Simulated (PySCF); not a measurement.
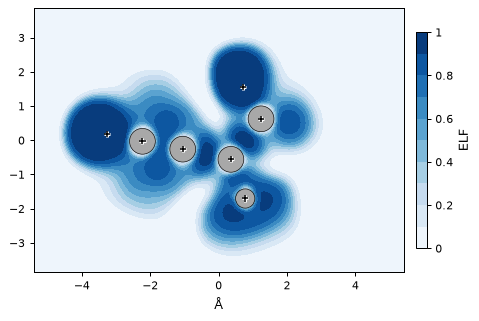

The electron localisation function on a plane through atoms (crosses mark nuclei in the plane; grey discs cover the cores).

Computed with PySCF 2.14.0, PBE0/pcSseg-1, SCF density, gas phase, non-relativistic.

Candidates:
A. C4H6O2Si (SMILES C#CC(=O)C[SiH2]O)
B. C4H12AlN (SMILES C=C[N+](C)(C)[AlH3-])
C. C5H9BCl2 (SMILES CC/C(C)=C\B(Cl)Cl)

Which candidate gave the map?

Candidate A: C4H6O2Si on the plane of atoms C2, C3 and O4, which holds C, O and H. C–C (1.20 Å): the ELF peaks at about 0.85 between the atoms: a short, multiple covalent bond. C–O (1.22 Å): the ELF peaks at about 0.85 between the atoms; a short, multiple covalent bond.

Timing: 3 timed runs behind this (PBE0/pcSseg-1 NMR shielding; inputs of 13 to 18 atoms) needed 41 to 74 s of wall time each, on one thread of Arm Neoverse N1. The hosts were shared with other jobs, which can slow a run.
